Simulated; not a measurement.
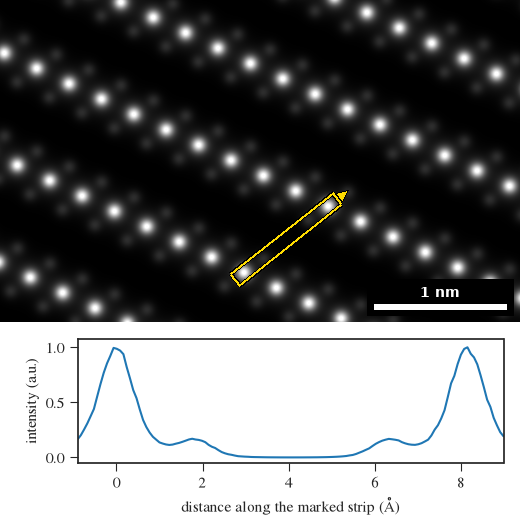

Integrated-DPC-like image of PaF2 (R-3m, No. 166) along [100]. Simulated as the projected potential of neutral atoms (B = 0.8 Å²) blurred by a 0.66 Å probe, the thin-sample limit of integrated differential phase contrast. Structure used: the geometry relaxed at fixed volume with DFT PBEsol, scalar-relativistic, plane waves, PAW; the starting structure was generated, so it need not be a known form of this composition.

```
CELL_PARAMETERS angstrom
3.14368 0.00000 0.00000
-1.57184 2.72250 0.00000
0.00000 0.00000 21.84779
ATOMIC_POSITIONS crystal
Pa 0.00000 0.00000 0.00000
F 0.33333 0.66667 0.92662
F 0.00000 0.00000 0.74004
Pa 0.66667 0.33333 0.33333
F 0.00000 0.00000 0.25996
F 0.66667 0.33333 0.07338
Pa 0.33333 0.66667 0.66667
F 0.66667 0.33333 0.59329
F 0.33333 0.66667 0.40671
```

The curve is the intensity along the marked strip, in the direction of its arrowhead, with zero distance at the first column. Brightness is counted from the darkest point of the image.

Q: Assign the peaks of the line profile.

A:
```json
{"position (Å)": "0.0", "atoms per repeat along the beam": "1 Pa", "height (% of the highest)": "100"}
{"position (Å)": "1.8", "atoms per repeat along the beam": "1 F", "height (% of the highest)": "15"}
{"position (Å)": "6.3", "atoms per repeat along the beam": "1 F", "height (% of the highest)": "15"}
{"position (Å)": "8.1", "atoms per repeat along the beam": "1 Pa", "height (% of the highest)": "100"}
```

The PBEsol fixed-volume relaxation behind this (3 atoms in its input) took 48 s of wall time on 4 threads (processor not recorded). The program was a development build.
